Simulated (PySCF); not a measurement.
## NMR shielding calculation of C$_{8}$H$_{7}$FO$_{2}$

- system: C$_{8}$H$_{7}$FO$_{2}$
- method: GIAO B97-D/pcSseg-1 NMR shielding, non-relativistic, IEF-PCM cyclohexane (PySCF 2.14.0)

The geometry comes from this level: GFN1-xTB. Figures and captions count atoms from 1; the log counts them from 0 in places.

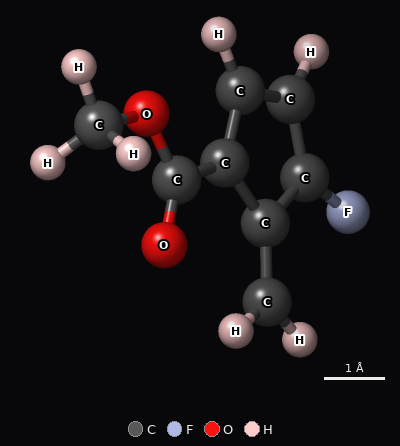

Fig. 1: The structure (ball-and-stick view, seen at a tilt). Bond lengths as drawn: C–C 1.34 to 1.47 Å, C–F 1.32 Å, C–H 1.08 to 1.09 Å and C–O 1.21 to 1.43 Å.

Input
```
{"job": {"xc": "B97-D", "basis": "pcSseg-1", "solvent": "cyclohexane", "grid": 1, "kind": "nmr", "pop": false}, "charge": 0, "multiplicity": 1}
C     -1.680553     1.934724     0.040829
C     -1.522151     0.610850     0.142619
C     -2.570051    -0.382854     0.372117
F     -3.839298    -0.038979     0.506912
C     -2.054510    -1.629380     0.419761
C     -0.628939    -1.501378     0.220808
C     -0.291875    -0.189453     0.055209
C      1.043508     0.365098    -0.171441
O      1.296887     1.539526    -0.313669
O      1.985945    -0.593548    -0.206135
C      3.317250    -0.132240    -0.423769
H     -0.843771     2.597095    -0.130330
H     -2.657684     2.390859     0.126817
H     -2.580848    -2.557266     0.574669
H      0.057138    -2.335673     0.207907
H      3.614822     0.552608     0.375605
H      3.961058    -1.011353    -0.425719
H      3.384312     0.387681    -1.383848
```

The first line tells a small driver script what to run in PySCF; the rest is the geometry in Å.

Machine: 1 CPU thread, shared host.

Launch command:
```bash
OMP_NUM_THREADS=1 python <driver script> task.json out
```

The program's output
```
final grid: 74408 points
cycle   1  E = -558.6451772456  dE =  1.772e+00  |g| = 1.121e+00  |ddm| = 4.375e+00
cycle   2  E = -556.2105352765  dE =  2.435e+00  |g| = 2.799e+00  |ddm| = 3.686e+00
cycle   3  E = -558.5103549083  dE = -2.300e+00  |g| = 1.170e+00  |ddm| = 3.478e+00
cycle   4  E = -558.8479134126  dE = -3.376e-01  |g| = 3.457e-01  |ddm| = 1.007e+00
cycle   5  E = -558.8193823771  dE =  2.853e-02  |g| = 4.374e-01  |ddm| = 5.388e-01
cycle   6  E = -558.8754122965  dE = -5.603e-02  |g| = 1.168e-01  |ddm| = 4.615e-01
cycle   7  E = -558.8784733971  dE = -3.061e-03  |g| = 3.982e-02  |ddm| = 1.275e-01
cycle   8  E = -558.8786777264  dE = -2.043e-04  |g| = 2.791e-02  |ddm| = 6.239e-02
cycle   9  E = -558.8788785791  dE = -2.009e-04  |g| = 7.153e-03  |ddm| = 3.376e-02
cycle  10  E = -558.8788889948  dE = -1.042e-05  |g| = 2.922e-03  |ddm| = 8.523e-03
cycle  11  E = -558.8788909319  dE = -1.937e-06  |g| = 7.931e-04  |ddm| = 3.308e-03
cycle  12  E = -558.8788910331  dE = -1.012e-07  |g| = 3.001e-04  |ddm| = 7.638e-04
cycle  13  E = -558.8788910513  dE = -1.823e-08  |g| = 9.895e-05  |ddm| = 3.061e-04
cycle  14  E = -558.8788910534  dE = -2.075e-09  |g| = 4.542e-05  |ddm| = 1.109e-04
cycle  15  E = -558.8788910538  dE = -4.084e-10  |g| = 1.676e-05  |ddm| = 5.131e-05
converged SCF energy = -558.8788910538

GIAO shielding tensors (ppm)
atom      isotropic    diamagn.    paramagn.     s11        s22        s33       span
  0 C       46.328     251.947    -205.619    -43.602      9.804    172.781    216.382
  1 C       39.634     258.784    -219.150    -55.546     38.097    136.349    191.895
  2 C       15.255     255.572    -240.317    -60.466     49.694     56.537    117.004
  3 F      291.079     471.756    -180.677    183.409    253.477    436.352    252.943
  4 C       73.501     258.255    -184.754      7.033     68.441    145.029    137.996
  5 C       38.856     249.300    -210.444    -52.551     22.943    146.175    198.725
  6 C       66.724     256.721    -189.997     -9.343     77.009    132.506    141.848
  7 C       18.982     253.994    -235.011    -64.105     53.902     67.149    131.254
  8 O      -43.438     407.269    -450.707   -281.256   -162.527    313.468    594.724
  9 O      147.446     403.080    -255.634    -20.085    221.731    240.690    260.775
 10 C      126.945     241.002    -114.057     97.284    111.753    171.798     74.514
 11 H       24.082      32.528      -8.446     20.811     23.022     28.413      7.602
 12 H       24.954      27.687      -2.732     22.801     23.890     28.173      5.372
 13 H       25.907      30.073      -4.166     24.277     25.460     27.985      3.707
 14 H       24.495      33.937      -9.442     22.970     22.971     27.542      4.572
 15 H       27.648      28.117      -0.470     23.985     25.507     33.450      9.465
 16 H       27.947      27.429       0.518     24.441     26.461     32.939      8.498
 17 H       27.651      28.116      -0.464     23.989     25.508     33.458      9.470
```

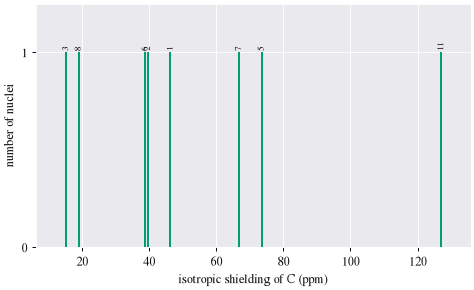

Fig. 2: Isotropic shieldings of the carbon nuclei in this fixed geometry, labelled by atom number; shielding grows to the right, so chemical shift grows to the left. The least shielded is C3 (15.3 ppm), the most shielded C11 (126.9 ppm).

Key numbers

- outcome: converged
- total energy: −558.878891 hartree
- HOMO: −5.54 eV
- LUMO: −3.26 eV
- dipole moment: 1.46 D
- isotropic shielding, C: 15.3 to 126.9 ppm
- isotropic shielding, F: 291.1 ppm
- isotropic shielding, O: −43.4 to 147.4 ppm
- isotropic shielding, H: 24.1 to 27.9 ppm
- wall time: 22 s
- peak memory: 1.1 GiB

Hardware: one thread of Arm Neoverse V1. The machine was shared with other jobs.
